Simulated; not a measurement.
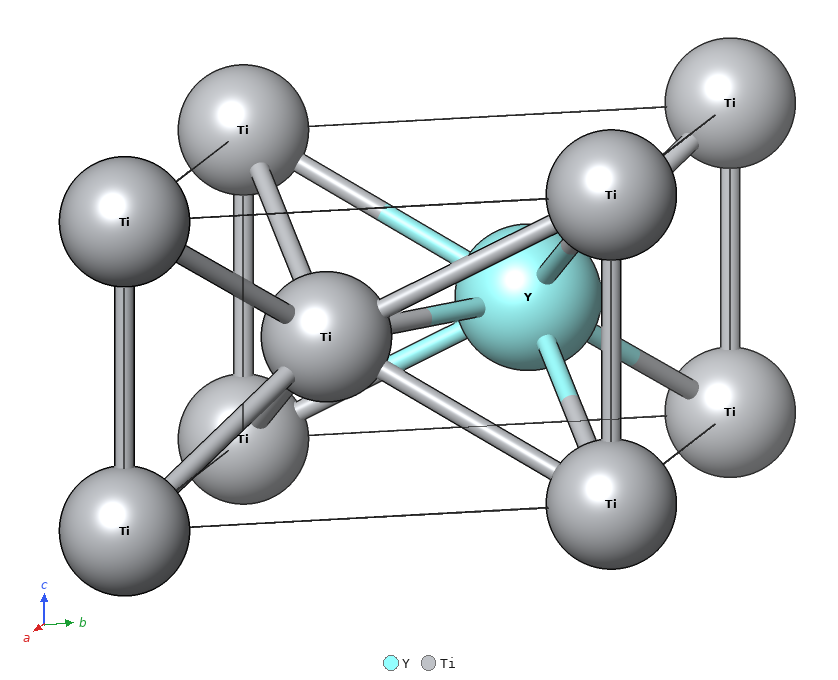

The crystal in a ball-and-stick representation, seen slightly off an axis. One conventional unit cell is framed, with atoms on its boundary repeated. Cell: a = 4.90 Å, b = 4.90 Å, c = 3.04 Å, α = 90.00°, β = 90.00°, γ = 120.00°.

The model was built from a structure type filled with these elements by a generator (whether the compound takes this form wasn't checked). Earlier steps of the study, as a rule a relaxation of our own, may have changed the cell and positions, so they can lie some per cent off the listed ones. A calculation with the program used it as input.

> Caption:

The stoichiometry is YTi$_{2}$. The space group is P-6m2 (No. 187); the lattice is primitive hexagonal. Cell content 1 Y, 2 Ti; Z = 1. About every Y there are nine Ti and two Y (about 2.8 to 3.2 Å to Ti, 3.0 Å to Y). Ti takes two kinds of site: 1a with eight Ti and six Y (about 3.0 to 3.2 Å to Ti, 3.2 Å to Y); 1f with eight Ti and three Y (about 3.0 to 3.2 Å to Ti, 2.8 Å to Y). The bonds build a three-dimensional framework.

Computational set-up: DFT PBE, scalar-relativistic, plane waves, PAW, plane waves up to 420 eV, Brillouin-zone sampling on a 12×12×16 mesh, Gaussian smearing of 0.1 eV, no spin polarisation.

> Predict the gap.

A metal: bands cross the Fermi level.

> List the Bader charges.

Y +0.50 e; Ti -0.57 to +0.07 e.

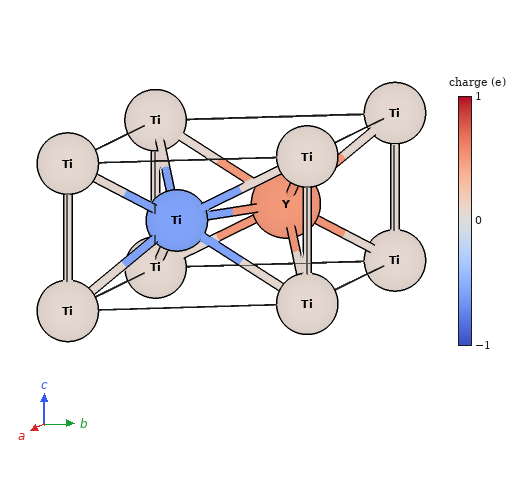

The atoms coloured by those charges. The run's cell of 3 atoms is drawn.

> Is the structure relaxed at this level of theory?

Yes. All forces vanish to within 0.01 eV/Å. The pressure is 0.0 GPa, close to zero.

Time and hardware: the PBE single point behind this (3 atoms in its input) took 84 s on one thread of Intel Xeon at 2.7 GHz, with a peak memory of 0.6 GiB. The command was `dft run input.yaml --threads 1 --pin off --max-ram 2560MiB --backend cpu --events-out ev --progress --plain --runs-dir out`. The host was shared, so the time is rough. The program was a development build.
